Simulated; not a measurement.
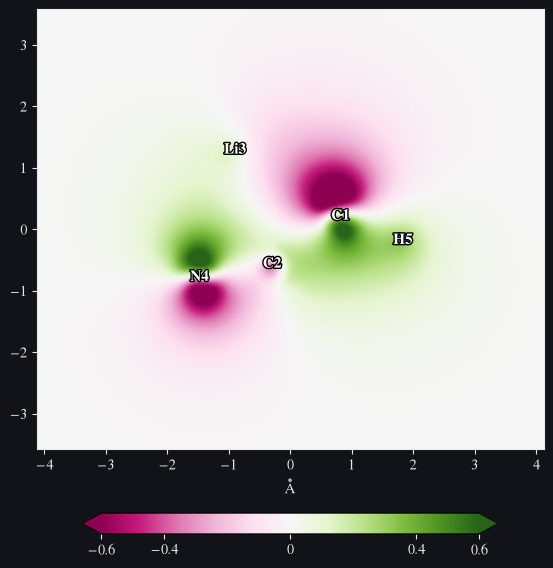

Figure 1: C2HLiN (doublet). The HOMO−1 (α) on the molecular plane (values in Å⁻³ᐟ²; the overall sign is arbitrary).

Geometry: PBE0-D3(BJ)/def2-SVP.

Computed with an electronic-structure code, isolated molecule in a Gaussian basis; Kohn-Sham density functional theory, functional PBE0.

```xyz
5

C    -1.2011    1.9609    1.7328
C    -1.9609    0.8803    1.4171
Li   -1.7530    1.9284   -0.2165
N    -2.6010    0.1730    0.6873
H    -0.8083    2.1533    2.7330
```

Where does this orbital lie, and at what energy?

Its weight (Hirshfeld) is mainly on C1 (about 50 %), N4 (about 25 %), C2 (about 10 %) and Li3 (about 10 %); it is symmetric in the molecular plane (an in-plane orbital: σ, lone-pair or in-plane π type). Its energy is −6.90 eV.

Timing: the run behind this (5 atoms in its input) needed 5.7 s of wall time on one thread of Arm Neoverse V1. The host was shared, so the time is rough. The program was a development build.
